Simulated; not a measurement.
# Which band structure is which?

SnTe and PbTe in single layers of one structure, both calculated with the PBE functional. They differ in one element alone, Sn and Pb, which stand in one column of the periodic table. Each panel has its zero at its own valence-band top.

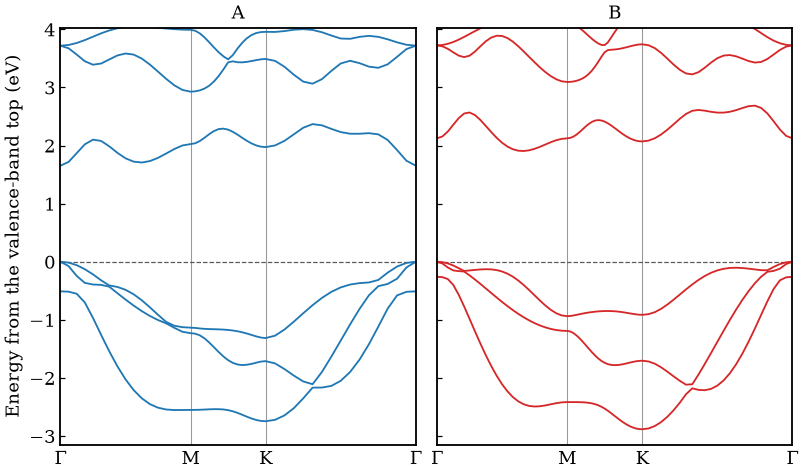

**Which panel shows which compound? The gap falls down the column in these runs.**

A is PbTe and B is SnTe.

| compound | a (Å) | gap on the path (eV) | kind | valence top | conduction bottom |
| --- | --- | --- | --- | --- | --- |
| SnTe | 4.18 | 1.91 | indirect | Γ | between M and Γ (about 33 % of the way from M) |
| PbTe | 4.25 | 1.65 | direct | Γ | Γ |

SnTe is indirect and PbTe is direct. Spin–orbit coupling is left out, which matters most for the heaviest of them.

What the underlying runs cost (SCF, bands and DOS, 2 atoms, k-mesh 12×12×1, cutoff 420 eV), on shared hosts:

| level | formula | hardware | wall time |
| --- | --- | --- | --- |
| PBE | SnTe | 2 threads of Arm Neoverse N1 | 40 s |
| PBE-D3(BJ) | TePb | 2 threads of Arm Neoverse V1 | 13 s |
